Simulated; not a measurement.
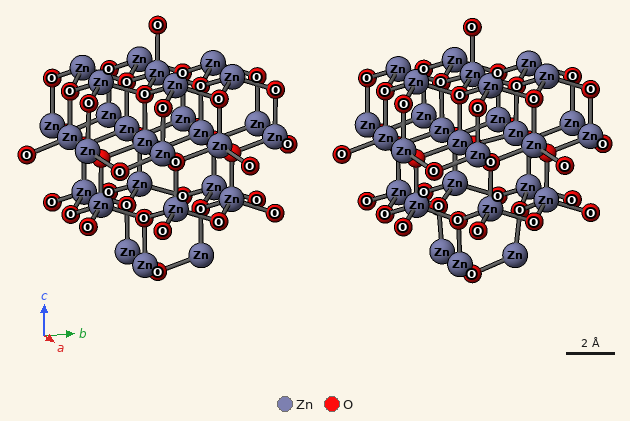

Two geometries of a defect cell of composition Zn$_{47}$O$_{48}$, drawn at one scale. One is the start of a relaxation, the other its converged end. Style: ball-and-stick. Shown: the atoms within 5.8 Å of the atom that moves most (axes of the cell of the calculation (origin shifted)), slightly off an axis.

Method: DFT, PBEsol, PAW, plane waves. Set-up: plane-wave cutoff 420 eV; k-point mesh 1 × 1 × 1; mesh shifted by (0.25, 0.25, 0.25); collinear spin; atoms relaxed in a fixed cell; force threshold 0.03 eV/Å; at most 80 steps.

Question: Which geometry has the lower energy?

Answer: The right one is the relaxed one. The largest move is that of an O atom, 0.22 Å roughly along +c. Largest moves by element: O 0.22 Å, Zn 0.09 Å. The lattice vectors keep their values. Near-neighbour distances that change, for instance: O–Zn 1.995 → 1.894 Å, O–Zn 1.970 → 1.894 Å, O–Zn 1.918 → 1.992 Å, O–Zn 2.025 → 1.959 Å. Among the angles between lasting bonds that change: Zn–O–Zn 105.2° → 114.2°, Zn–O–Zn 108.3° → 115.6°, O–Zn–O 109.7° → 103.0°. After 4 geometry steps the energy has fallen by 1.158 eV per cell of the calculation. The largest force component goes from 1.2 to 0.02 eV/Å. The run took 7.3 s on 1 × NVIDIA GB200 with 8 threads of Arm Neoverse-V2, peak memory 2.1 GiB.
